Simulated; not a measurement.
# Infrared spectrum of SnCl₂ from first principles

SnCl₂ in the trigonal space group P3̄m1, a = 4.172 Å and c = 6.155 Å. The modes were computed with PBEsol by linear response (a plane-wave cutoff of 980 eV and 9 × 9 × 4 k-points). Each line is drawn with a width of 12 cm⁻¹, chosen for the plot; the lines are those of transverse modes, and the longitudinal ones of polar modes lie higher.

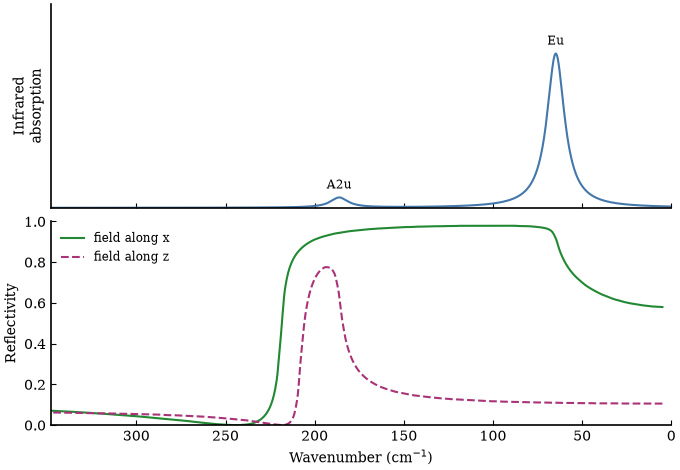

Of the 9 modes at the zone centre three are acoustic. The other 6 lie at four frequencies. The strongest infrared line is the Eu one at 64.8 cm⁻¹. With the field along x more than 80 % of the light is reflected from about 60 to 215 cm⁻¹: the reststrahlen band. The reflectivity treats each mode as an oscillator whose damping is assumed to be 2 % of its frequency.

| frequency (cm⁻¹) | modes | symmetry | infrared (strongest = 100) |
| --- | --- | --- | --- |
| 64.8 | 2 | Eu | 100 |
| 148.1 | 2 | Eg | 0 |
| 176.0 | 1 | A1g | 0 |
| 186.2 | 1 | A2u | 6.5 |

This is a hypothetical crystal: its structure was drawn up for calculations, not measured. Its layers are held together partly by dispersion forces, which PBEsol leaves out, so spacings and soft modes between them are uncertain.

Cost of the run (DFPT phonons, PBEsol, SnCl2, 3 atoms, k-mesh 9×9×4, cutoff 979.6 eV): 2.5 min of wall time on 4 threads of Arm Neoverse V1, shared host.
